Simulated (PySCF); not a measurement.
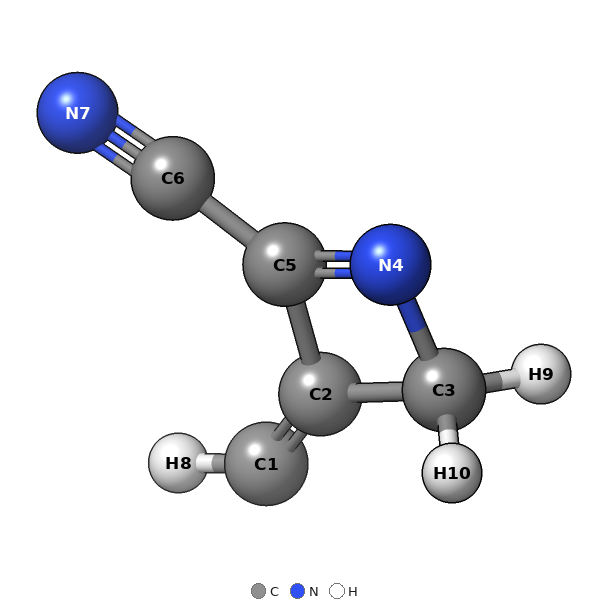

The species is neutral and a spin doublet. The computed structure is the end point of a GFN2-xTB optimisation. No frequency run is at hand to confirm it as a minimum. Computed with UKS B3LYP, pcH-1 on C H N, non-relativistic (PySCF 2.14.0). Fermi-contact and spin-dipolar terms alone, no spin-orbit part.

**Which nucleus has the largest dipolar (anisotropic) hyperfine coupling?**

13C at C1: principal values −81.2, −57.8, 139.0 MHz.

List the isotropic and dipolar parts for the nuclei with the largest dipolar parts, one of each equivalent set.

| atom | isotope | a_iso (MHz) | dipolar part (MHz) |
| --- | --- | --- | --- |
| C1 | 13C | 276.7 | −81.2, −57.8, 139.0 |
| H8 | 1H | 16.7 | −32.1, −7.3, 39.4 |
| C5 | 13C | 137.8 | −13.7, −5.7, 19.4 |
| C2 | 13C | −16.8 | −17.3, −1.1, 18.4 |
| C3 | 13C | 79.7 | −5.8, −4.8, 10.6 |
| H9 | 1H | −5.0 | −3.5, −1.5, 5.1 |
| N4 | 14N | −1.9 | −4.6, 1.5, 3.2 |
| C6 | 13C | 4.8 | −1.7, −1.2, 2.9 |

Time and hardware: the PySCF run behind this (10 atoms in its input) took 19 s of wall time on one thread of AMD EPYC 9R45, with a peak memory of 0.81 GiB. The host was shared with other jobs.
